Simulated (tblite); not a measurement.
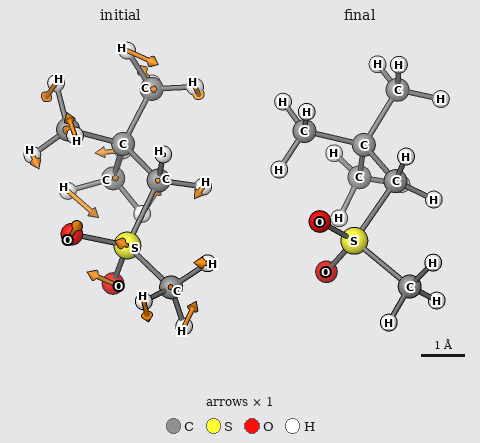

The structure of C$_{6}$H$_{14}$O$_{2}$S before (left) and after (right) a relaxation, at one scale. The orange arrows give the displacements, at their true length.

A ball-and-stick model, seen from a free direction.

Theory: GFN2-xTB geometry optimisation, gas phase in tblite. 

What changed between the two?

Answer. The atom that moves furthest after the best rigid fit is an H atom (1.05 Å). By element the largest moves are H 1.05 Å, O 0.79 Å, S 0.44 Å, C 0.23 Å. Some distances before and after: O–S 1.524 → 1.437 Å, C–S 1.754 → 1.827 Å, O–S 1.502 → 1.438 Å, C–H 1.131 → 1.087 Å. Among the angles between lasting bonds that change: C–S–C 113.0° → 102.1°, O–S–O 106.6° → 117.4°, C–C–H 104.9° → 111.3°. Among other motions, groups turn about C–C by about 55°, C–C by about 50°, C–S by about 45°. Over 140 geometry steps the energy falls by 36.3 kcal/mol. The run took 1.9 s on 1 thread of Arm Neoverse N1 (shared host).
